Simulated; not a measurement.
# Simulated STM of 2 layers of PbS on Ag(100)

Wanted: filled- and empty-state images of 2 layers of PbS on Ag(100).

Program: an electronic-structure code. Level of theory: plane-wave DFT, PBE-D3(BJ), built-in PAW, in the first sound run; inputs show where later runs differ. Results are calculated unless marked as measured.

## 1. Set-up

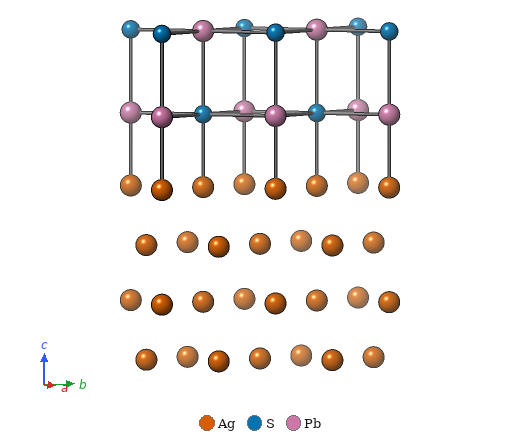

The cell as given, from the side, with the c axis up (silver orange, sulfur blue, lead pink). 1×2×1 cells are drawn. Some periodic images of atoms are drawn too.

The cell holds 12 atoms: 8 Ag, 2 S and 2 Pb. Cell: a = 4.200 Å, b = 4.200 Å, c = 28.705 Å, α = 90.0°, β = 90.0°, γ = 90.0°. Vacuum lies along c.

## 2. Relaxation

The structure is relaxed first, because levels and dipoles at a surface follow the positions of the outer atoms.

The input, input.yaml:

```yaml
crystal:
  lattice:
    - [4.20021428, 0.0, 0.0]
    - [0.0, 4.20021428, 0.0]
    - [0.0, 0.0, 28.705]
  atoms:
    - { symbol: Ag, position: [0.0, 0.5, 0.2961156593] }
    - { symbol: Ag, position: [0.5, 0.0, 0.2961156593] }
    - { symbol: Ag, position: [0.0, 0.0, 0.3673576032] }
    - { symbol: Ag, position: [0.5, 0.5, 0.3673576032] }
    - { symbol: Ag, position: [0.0, 0.5, 0.4385995471] }
    - { symbol: Ag, position: [0.5, 0.0, 0.4385995471] }
    - { symbol: Ag, position: [0.0, 0.0, 0.509841491] }
    - { symbol: Ag, position: [0.5, 0.5, 0.509841491] }
    - { symbol: S, position: [0.5, 0.5, 0.6004180456] }
    - { symbol: Pb, position: [0.0, 0.0, 0.6004180456] }
    - { symbol: S, position: [0.0, 0.0, 0.7038843407] }
    - { symbol: Pb, position: [0.5, 0.5, 0.7038843407] }
kpoints:
  mp_grid: { grid: [7, 7, 1] }
hamiltonian:
  xc: pbe
  dispersion: d3bj
scf:
  occupations: { method: fermi_dirac, width: 0.1 }
  convergence: { dr2_threshold: 1.0e-08 }
efield:
  axis: 3
  dipole_correction: true
  ramp_position: 0.97
  ramp_width: 0.06
relax:
  f_tol: 0.015
  max_steps: 90
  constraints: [{ sites: [0, 1, 2, 3] }]
output:
  write_potential: true
  write_density: true
  volumetric_format: npy
```

On the command line:

```
> dft run input.yaml --threads 4 --pin off --max-ram 12288MiB --backend cpu --events-out ev --progress --plain --runs-dir out
```

Numbers of over 12 decimals in the logs are rounded to 6 here.

The log of the run:

```text
Engine: dft, aarch64-unknown-linux-gnu
Pseudopotentials: kind: paw
Pseudopotential: Ag, paw, valence charge 19, recommended cutoff 420 eV (normal), Ag.paw
Pseudopotential: S, paw, valence charge 6, recommended cutoff 420 eV (normal), S.paw
Pseudopotential: Pb, paw, valence charge 14, recommended cutoff 420 eV (normal), Pb.paw
Functional definition: PBE
  parameter kappa = 0.804
  parameter beta = 0.066725
  exchange = pbe_x(kappa = kappa, mu = beta*pi^2/3)
  correlation = pbe_c(beta = beta)
Crystal: 12 atoms, lattice volume = 506.408 Å³
Basis set: ecut = 420 eV, 9739 PW (Γ), exchange–correlation on 60×60×384 points (8 copies of the dense FFT grid, shifted against one another)
Bands: 116, of which v1, the nominal top of the filled ones, is band 96 counted from 1 (95 counted from 0)
Symmetry: 8 space group operations
Space group: P4mm (ITA 99), of the structure as read, at distance tolerance 8.0e-5 Å
k-points: 10 of 49
Non-local potential: Ag, projectors of the file, l = 0: 3, l = 1: 2, l = 2: 2, l = 3: 1
Non-local potential: S, projectors of the file, l = 0: 2, l = 1: 2, l = 2: 2
Non-local potential: Pb, projectors of the file, l = 0: 2, l = 1: 2, l = 2: 2, l = 3: 2
PAW form: soft (Blöchl's): semilocal exchange-correlation on the pseudo side does not see the compensation charge
PAW one-centre angular grid: Ag, 590 points (default); XC on 64 Gauss nodes
PAW one-centre angular grid: S, 110 points (default); XC on 64 Gauss nodes
PAW one-centre angular grid: Pb, 590 points (default); XC on 64 Gauss nodes
Initial density: superposition of atomic densities (neutral atoms: chi_scale 0, normalization atom), corrected by the library's trained network
Initial wavefunctions: pseudopotential atomic-orbital guess
Functional: x = pbe(κ = 0.804, μ = 0.219515), c = pbe(β = 0.066725)
SCF iter   1: F=—  HF=-86346.467139 eV  |F-HF|=—  |Δ(HF+E_count)|=         —  Δρ=1.27e-3  dr2=1.28e-1  ethr=1.77e-3  p=0.032 e·Å  D=1.13e-2 V/Å  ΔV_dip=-0.32 eV  dr2_dipole=3.88e-3  V_vac-E_F(+/−)=3.79/4.11 eV  ⟨swp⟩=7.3  Hψ=4844  notcnv=0  defer=35
efield: sawtooth ramp at fractional position 0.9700 (set: `efield.ramp_position`, or a place that a band, a saddle search or an elastic batch's reference lends), width 0.0600; the density the first Hamiltonian is built on has a dipole p = 0.032 e·Å; the dipole correction subtracts the counter field D = 1.13e-2 V/Å, which shifts the + side's vacuum level by -0.32 eV against the − side's; the planar-averaged density in the ramp window peaks in size at 7.4e-6 e/Å³
preconditioner: auto → LDOS  [insulator: Δε(μ)=0.282 eV  Ē_g=10.316 eV  σ=0.100 eV  W_gap=0.60  n_scr=124 (ndim 8)  ℏωp=18.7 eV  f_vac=0.479  D(μ)=1.78/eV (n_scr^D=6)  ε∞_Penn≈4.3  β→1.0]
SCF iter   2: F=—  HF=-86346.479061 eV  |F-HF|=—  |Δ(HF+E_count)|=   1.19e-2  Δρ=1.46e-3  dr2=9.97e-2  ethr=6.66e-5  p=0.033 e·Å  D=1.19e-2 V/Å  ΔV_dip=-0.34 eV  dr2_dipole=3.34e-6  V_vac-E_F(+/−)=3.89/4.24 eV  ⟨swp⟩=2.4  Hψ=2102  notcnv=0  defer=62
SCF iter   3: F=—  HF=-86346.470007 eV  |F-HF|=—  |Δ(HF+E_count)|=   9.05e-3  Δρ=2.64e-4  dr2=5.30e-4  ethr=5.19e-5  p=0.039 e·Å  D=1.39e-2 V/Å  ΔV_dip=-0.40 eV  dr2_dipole=2.51e-5  V_vac-E_F(+/−)=3.81/4.21 eV  ⟨swp⟩=2.0  Hψ=1238  notcnv=0  defer=62
SCF iter   4: F=—  HF=-86346.470005 eV  |F-HF|=—  |Δ(HF+E_count)|=   1.80e-6  Δρ=1.11e-4  dr2=8.91e-5  ethr=2.76e-7  p=0.038 e·Å  D=1.35e-2 V/Å  ΔV_dip=-0.39 eV  dr2_dipole=2.96e-5  V_vac-E_F(+/−)=3.81/4.20 eV  ⟨swp⟩=2.4  Hψ=1760  notcnv=0  defer=62
SCF iter   5: F=—  HF=-86346.470281 eV  |F-HF|=—  |Δ(HF+E_count)|=   2.76e-4  Δρ=3.95e-5  dr2=1.36e-5  ethr=4.64e-8  p=0.039 e·Å  D=1.38e-2 V/Å  ΔV_dip=-0.40 eV  dr2_dipole=1.70e-6  V_vac-E_F(+/−)=3.81/4.20 eV  ⟨swp⟩=2.0  Hψ=1728  notcnv=0  defer=62
SCF iter   6: F=—  HF=-86346.470377 eV  |F-HF|=—  |Δ(HF+E_count)|=   9.61e-5  Δρ=1.29e-5  dr2=8.02e-7  ethr=7.08e-9  p=0.039 e·Å  D=1.39e-2 V/Å  ΔV_dip=-0.40 eV  dr2_dipole=2.93e-9  V_vac-E_F(+/−)=3.81/4.21 eV  ⟨swp⟩=2.0  Hψ=1798  notcnv=0  defer=60
SCF iter   7: F=—  HF=-86346.470378 eV  |F-HF|=—  |Δ(HF+E_count)|=   3.84e-7  Δρ=4.28e-6  dr2=8.29e-8  ethr=4.18e-10  p=0.039 e·Å  D=1.39e-2 V/Å  ΔV_dip=-0.40 eV  dr2_dipole=5.84e-12  V_vac-E_F(+/−)=3.81/4.21 eV  ⟨swp⟩=2.2  Hψ=1722  notcnv=0  defer=60
SCF iter   8: F=—  HF=-86346.470378 eV  |F-HF|=—  |Δ(HF+E_count)|=   9.17e-8  Δρ=2.27e-6  dr2=2.66e-8  ethr=5.21e-12  p=0.039 e·Å  D=1.39e-2 V/Å  ΔV_dip=-0.40 eV  dr2_dipole=4.19e-11  V_vac-E_F(+/−)=3.81/4.21 eV  ⟨swp⟩=9.6  Hψ=7837  notcnv=0
SCF iter   9: F=-86346.470378 eV  HF=-86346.470378 eV  |F-HF|=1.50e-9  |Δ(HF+E_count)|=   1.94e-8  Δρ=5.82e-7  dr2=2.57e-9  ethr=5.21e-12  p=0.039 e·Å  D=1.39e-2 V/Å  ΔV_dip=-0.40 eV  dr2_dipole=1.03e-11  V_vac-E_F(+/−)=3.81/4.21 eV  ⟨swp⟩=8.9  Hψ=7618  notcnv=0
SCF 1 converged in 9 iterations: F = -86346.470378 eV  dr2 = 2.57e-9
  greatest PAW one-centre occupation: 1.000 electrons in one spin orbital (limit 2), on the Ag atom at site 5 (counted from 0), in its partial waves of l = 0
relax step   1: F+E_penalty+E_count = -86346.47037792 eV  Δ(F+E_penalty+E_count) = +0.000e0 eV  max|allowed force component| = 1.816e0 eV/Å  Δτ_max = 0.0000 Å  (9 SCF iters, accepted)
Initial density: handed on by an earlier stage of this run
Initial wavefunctions: those handed on with the density
iter 1 solved again at ethr=3.59e-5 eV; its pass at ethr=3.10e-3 eV (dr2=6.89e-2 eV) is discarded
SCF iter   1: F=—  HF=-86346.772023 eV  |F-HF|=—  |Δ(HF+E_count)|=         —  Δρ=2.58e-3  dr2=7.33e-2  ethr=3.59e-5  p=0.039 e·Å  D=1.39e-2 V/Å  ΔV_dip=-0.40 eV  dr2_dipole=2.27e-2  V_vac-E_F(+/−)=3.79/4.19 eV  ⟨swp⟩=1.5  Hψ=4602  notcnv=0  defer=68
efield: sawtooth ramp at fractional position 0.9700 (set: `efield.ramp_position`, or a place that a band, a saddle search or an elastic batch's reference lends), width 0.0600; the density the first Hamiltonian is built on has a dipole p = 0.039 e·Å; the dipole correction subtracts the counter field D = 1.39e-2 V/Å, which shifts the + side's vacuum level by -0.40 eV against the − side's; the planar-averaged density in the ramp window peaks in size at 1.4e-7 e/Å³
preconditioner: auto → LDOS  [insulator: Δε(μ)=0.300 eV  Ē_g=10.362 eV  σ=0.100 eV  W_gap=0.63  n_scr=124 (ndim 8)  ℏωp=18.7 eV  f_vac=0.483  D(μ)=1.85/eV (n_scr^D=6)  ε∞_Penn≈4.2  β→1.0]
SCF iter   2: F=—  HF=-86346.776564 eV  |F-HF|=—  |Δ(HF+E_count)|=   4.54e-3  Δρ=2.30e-3  dr2=7.08e-2  ethr=3.59e-5  p=0.068 e·Å  D=2.44e-2 V/Å  ΔV_dip=-0.70 eV  dr2_dipole=4.24e-3  V_vac-E_F(+/−)=3.51/4.21 eV  ⟨swp⟩=2.1  Hψ=1907  notcnv=0  defer=68
[...]
SCF iter   7: F=—  HF=-86346.786856 eV  |F-HF|=—  |Δ(HF+E_count)|=   6.74e-5  Δρ=6.07e-6  dr2=4.49e-7  ethr=3.15e-9  p=0.057 e·Å  D=2.05e-2 V/Å  ΔV_dip=-0.59 eV  dr2_dipole=3.90e-8  V_vac-E_F(+/−)=3.62/4.21 eV  ⟨swp⟩=2.0  Hψ=1989  notcnv=0  defer=64
SCF iter   8: F=—  HF=-86346.786857 eV  |F-HF|=—  |Δ(HF+E_count)|=   1.15e-7  Δρ=2.49e-6  dr2=3.33e-8  ethr=2.34e-10  p=0.057 e·Å  D=2.05e-2 V/Å  ΔV_dip=-0.59 eV  dr2_dipole=2.13e-9  V_vac-E_F(+/−)=3.62/4.21 eV  ⟨swp⟩=2.0  Hψ=1691  notcnv=0  defer=64
SCF iter   9: F=-86346.786857 eV  HF=-86346.786857 eV  |F-HF|=1.66e-9  |Δ(HF+E_count)|=   4.20e-8  Δρ=7.44e-7  dr2=4.76e-9  ethr=5.21e-12  p=0.057 e·Å  D=2.05e-2 V/Å  ΔV_dip=-0.59 eV  dr2_dipole=2.30e-10  V_vac-E_F(+/−)=3.62/4.21 eV  ⟨swp⟩=8.9  Hψ=7687  notcnv=0
SCF 3 converged in 9 iterations: F = -86346.786857 eV  dr2 = 4.76e-9
relax step   3: F+E_penalty+E_count = -86346.78685663 eV  Δ(F+E_penalty+E_count) = -2.463e-2 eV  max|allowed force component| = 9.400e-2 eV/Å  Δτ_max = 0.1788 Å  (9 SCF iters, accepted)
[...]
relax step   4: F+E_penalty+E_count = -86346.79001158 eV  Δ(F+E_penalty+E_count) = -3.155e-3 eV  max|allowed force component| = 2.226e-2 eV/Å  Δτ_max = 0.0268 Å  (8 SCF iters, accepted)
SCF iter   1: F=—  HF=-86346.789769 eV  |F-HF|=—  |Δ(HF+E_count)|=         —  Δρ=1.49e-4  dr2=4.01e-4  ethr=7.90e-7  p=0.058 e·Å  D=2.07e-2 V/Å  ΔV_dip=-0.59 eV  dr2_dipole=1.65e-4  V_vac-E_F(+/−)=3.62/4.21 eV  ⟨swp⟩=3.2  Hψ=2464  notcnv=0  defer=80
efield: sawtooth ramp at fractional position 0.9700 (set: `efield.ramp_position`, or a place that a band, a saddle search or an elastic batch's reference lends), width 0.0600; the density the first Hamiltonian is built on has a dipole p = 0.058 e·Å; the dipole correction subtracts the counter field D = 2.07e-2 V/Å, which shifts the + side's vacuum level by -0.59 eV against the − side's; the planar-averaged density in the ramp window peaks in size at 1.9e-7 e/Å³
preconditioner: auto → LDOS  [insulator: Δε(μ)=0.280 eV  Ē_g=10.365 eV  σ=0.100 eV  W_gap=0.60  n_scr=124 (ndim 8)  ℏωp=18.7 eV  f_vac=0.486  D(μ)=2.05/eV (n_scr^D=6)  ε∞_Penn≈4.2  β→1.0]
SCF iter   2: F=—  HF=-86346.789811 eV  |F-HF|=—  |Δ(HF+E_count)|=   4.19e-5  Δρ=1.14e-4  dr2=2.66e-4  ethr=2.09e-7  p=0.056 e·Å  D=2.01e-2 V/Å  ΔV_dip=-0.58 eV  dr2_dipole=1.66e-5  V_vac-E_F(+/−)=3.63/4.21 eV  ⟨swp⟩=2.2  Hψ=1893  notcnv=0  defer=77
SCF iter   3: F=—  HF=-86346.789762 eV  |F-HF|=—  |Δ(HF+E_count)|=   4.89e-5  Δρ=4.02e-5  dr2=2.82e-5  ethr=1.39e-7  p=0.057 e·Å  D=2.04e-2 V/Å  ΔV_dip=-0.59 eV  dr2_dipole=4.93e-6  V_vac-E_F(+/−)=3.62/4.21 eV  ⟨swp⟩=2.0  Hψ=1621  notcnv=0  defer=77
SCF iter   4: F=—  HF=-86346.790027 eV  |F-HF|=—  |Δ(HF+E_count)|=   2.65e-4  Δρ=1.23e-5  dr2=1.28e-6  ethr=1.47e-8  p=0.057 e·Å  D=2.04e-2 V/Å  ΔV_dip=-0.58 eV  dr2_dipole=5.64e-8  V_vac-E_F(+/−)=3.62/4.21 eV  ⟨swp⟩=2.0  Hψ=1550  notcnv=0  defer=77
SCF iter   5: F=—  HF=-86346.790134 eV  |F-HF|=—  |Δ(HF+E_count)|=   1.07e-4  Δρ=2.33e-6  dr2=2.55e-8  ethr=6.65e-10  p=0.057 e·Å  D=2.04e-2 V/Å  ΔV_dip=-0.58 eV  dr2_dipole=6.61e-10  V_vac-E_F(+/−)=3.62/4.21 eV  ⟨swp⟩=2.0  Hψ=1828  notcnv=0  defer=77
SCF iter   6: F=-86346.790134 eV  HF=-86346.790134 eV  |F-HF|=1.63e-8  |Δ(HF+E_count)|=   3.63e-8  Δρ=1.07e-6  dr2=5.69e-9  ethr=5.21e-12  p=0.057 e·Å  D=2.04e-2 V/Å  ΔV_dip=-0.58 eV  dr2_dipole=1.41e-10  V_vac-E_F(+/−)=3.62/4.21 eV  ⟨swp⟩=9.3  Hψ=7667  notcnv=0
SCF 5 converged in 6 iterations: F = -86346.790134 eV  dr2 = 5.69e-9
relax step   5: F+E_penalty+E_count = -86346.79013363 eV  Δ(F+E_penalty+E_count) = -1.221e-4 eV  max|allowed force component| = 5.604e-3 eV/Å  Δτ_max = 0.0089 Å  (6 SCF iters, accepted)
NSCF: frozen V_eff on 10 k-points
the band table was solved once a step of the walk had ended and its energy, with any forces and stress, was formed, with the checks that follow a solve (5999 applications of the Hamiltonian). They found nothing against the state; the energy, forces and stress were not computed again (output.eigenvalues in the input reference)
WARN: The input density's exchange-correlation potential varies sharply where the density is thin. Do not read a vacuum level from v_tot or v_xc, or from such a field of the output density. On a cell that repeats whose density bears no net charge and no dipole along the vacuum's axis use v_es (v_loc + v_h of the components); under efield.dipole_correction with no amplitude use v_es + v_field, which holds any external [...]
SCF converged after 6 iterations
Free energy (F): -86346.790134 eV
Harris-Foulkes:  -86346.790134 eV  (|F-HF|=1.63e-8)
Internal energy: -86346.718850 eV  (E = F + TS)
E sigma→0 (E₀):  -86346.754492 eV
Entropy (-TS):   -0.071284 eV (-5.940 meV/atom)
Fermi energy:    4.424725 eV
Dipole field:    D = 0.020354 V/Å  (p = 0.056964 e·Å, saw-weighted, corrected)
Work function:   Φ+ = 3.6248 eV   Φ− = 4.2091 eV
Levels:          The Fermi level and band energies are counted from a zero that moves with the ramp; work functions are not
--- Per-component energies (eV) ---
  E_band       = -4098.637811
  E_kinetic    = 5004.717493
  E_local      = -327947.483799  (includes V_loc(G=0)·N_el)
  E_nonlocal   = 1399.850502
  E_hartree    = 161862.149426
  E_xc         = -2111.632201
  E_vxc        = -2314.140012  (∫ρ·V_xc dr)
  E_paw        = -53227.707583  (= ΣΔE_a)
  E_vpaw       = -3971.208211  (= ΣTr[D̂ρ^β])
  E_aug_tail   = 0.002633  (compensation charges beyond the density's cutoff)
  E_efield     = 0.000580  (sawtooth field / dipole correction)
  E_vefield    = 5.310061  (∫n·V_field dr)
  E_ewald      = 128678.268962
  E_disp       = -4.884863  (pairwise vdW)
  E_smearing   = -0.071284  (= −TS)
  E_closure    = -0.000000  (closes the sum)
  Σ components = -86346.790134   (vs F -86346.790134, Δ=0.00e0)
--- Forces (eV/Å), atoms counted from 1 ---
  atom   1  Ag    -0.00000000     0.00000000     0.26889872
  atom   2  Ag     0.00000000     0.00000000     0.26889872
  atom   3  Ag     0.00000000     0.00000000    -0.27838335
  atom   4  Ag    -0.00000000     0.00000000    -0.26211582
  atom   5  Ag     0.00000000     0.00000000     0.00296085
  atom   6  Ag    -0.00000000     0.00000000     0.00296085
  atom   7  Ag    -0.00000000     0.00000000    -0.00028708
  atom   8  Ag    -0.00000000     0.00000000     0.00290379
  atom   9  S     -0.00000000     0.00000000    -0.00404886
  atom  10  Pb     0.00000000     0.00000000     0.00335010
  atom  11  S      0.00000000     0.00000000    -0.00560371
  atom  12  Pb     0.00000000     0.00000000     0.00042605
  max |Σ_I F_I| component: 3.97e-5 eV/Å
--- Band table (eV; the first three rows and the last of 10) ---
  k-point 0: bands = [... 92 lower, 1.8681, 2.2831, 2.9924, 4.6340, 5.7977, 6.5213, 6.5213, 7.3353, ... 16 higher]
  k-point 1: bands = [... 92 lower, 2.1877, 2.5737, 3.0130, 4.7665, 5.3269, 6.0380, 6.8448, 6.9463, ... 16 higher]
  k-point 2: bands = [... 92 lower, 2.7014, 2.9131, 3.3471, 3.5310, 4.9609, 5.3246, 6.0438, 6.6644, ... 16 higher]
  k-point 9: bands = [... 92 lower, 2.5883, 3.3318, 3.8709, 3.9331, 4.6216, 4.7660, 4.9514, 5.3074, ... 16 higher]
--- Relaxed structure (5 steps of the walk, 5 accepted, 0 SCFs on fresh bases) ---
  F+E_penalty+E_count = -86346.79013363 eV   max|allowed force component| = 5.604e-3 eV/Å
  atoms:
    - { symbol: Ag, position: [0.0, 0.5, 0.2961156593] }
    - { symbol: Ag, position: [0.5, 0.0, 0.2961156593] }
    - { symbol: Ag, position: [0.0, 0.0, 0.3673576032] }
    - { symbol: Ag, position: [0.5, 0.5, 0.3673576032] }
    - { symbol: Ag, position: [0, 0.5, 0.435988] }
    - { symbol: Ag, position: [0.5, 0.0, 0.435988] }
    - { symbol: Ag, position: [0, 0.0, 0.500456] }
    - { symbol: Ag, position: [0.5, 0.5, 0.508024] }
    - { symbol: S, position: [0.5, 0.5, 0.602508] }
    - { symbol: Pb, position: [0, 0.0, 0.600045] }
    - { symbol: S, position: [0, 0.0, 0.695797] }
    - { symbol: Pb, position: [0.5, 0.5, 0.698753] }
```

It took 2.4 min on 4 threads of Arm Neoverse N1, shared host; peak memory 1.6 GiB; 9.5 min of CPU time.

Step by step:

| step | energy less that of the first step (eV) | largest force component (eV/Å) |
| --- | --- | --- |
| 1 | 0.0000 | 1.8157 |
| 2 | -0.2919 | 0.2865 |
| 3 | -0.3165 | 0.0940 |
| 4 | -0.3196 | 0.0223 |
| 5 | -0.3198 | 0.0056 |

Forces are held to the 8 operations that the run works with; a distortion that breaks them can't arise in this run.

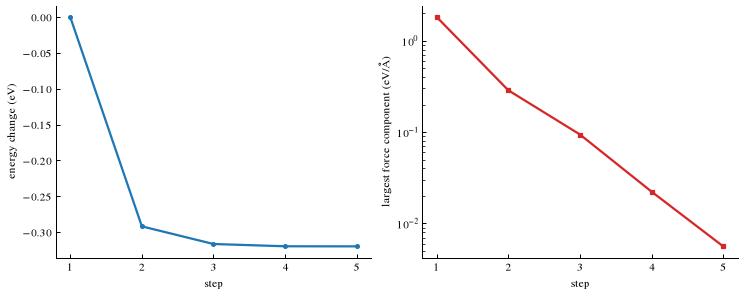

Energy and largest force along the relaxation.

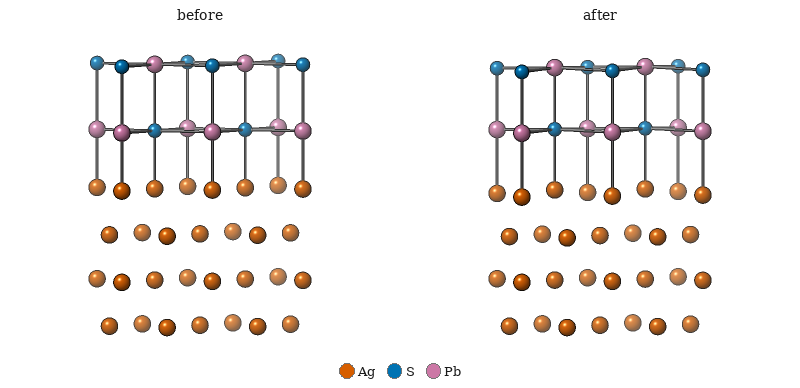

The structure before and after the relaxation, drawn at the same scale.

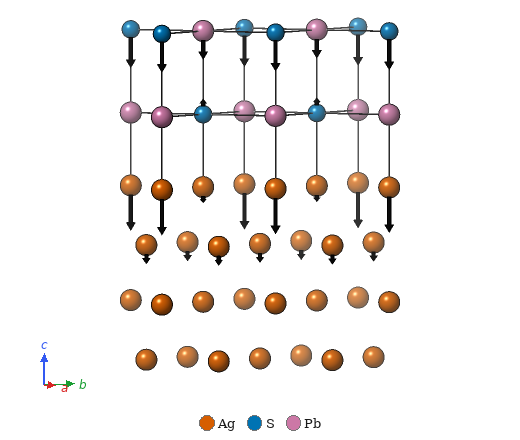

Displacements in the relaxation, exaggerated; the longest in the cell stands for 0.27 Å. 1×2×1 cells are drawn. Some periodic images of atoms are drawn too.

The atoms that moved most (Å):

| atom | dx | dy | dz | length |
| --- | --- | --- | --- | --- |
| Ag7 | 0.000 | 0.000 | -0.269 | 0.269 |
| S11 | 0.000 | 0.000 | -0.232 | 0.232 |
| Pb12 | 0.000 | 0.000 | -0.147 | 0.147 |
| Ag5 | 0.000 | 0.000 | -0.075 | 0.075 |
| Ag6 | 0.000 | 0.000 | -0.075 | 0.075 |
| S9 | 0.000 | 0.000 | 0.060 | 0.060 |
| Ag8 | 0.000 | 0.000 | -0.052 | 0.052 |
| Pb10 | 0.000 | 0.000 | -0.011 | 0.011 |

This step gave:

* energy at zero smearing: -86346.7545 eV
* work function, upper face: 3.625 eV
* work function, lower face: 4.209 eV
* dipole along the normal: 0.05696 e·Å
* step between the vacuum levels: -0.5843 eV

The relaxation took 5 steps and lowered the energy by 0.32 eV; the largest force on the free atoms ends at 0.0056 eV/Å.

The work function of the upper face is 3.62 eV.

(Part 1 of 3 ends here.)

[Logs are printed without paths, hosts, clocks, repeated set-up lines and the standing remarks that a program may print on its own settings, such as how far it seeks lower states.]

[Hosts, paths, dates, database ids (printed as entryN), source tags and the programs' standing remarks are cut or masked in the printed files.]
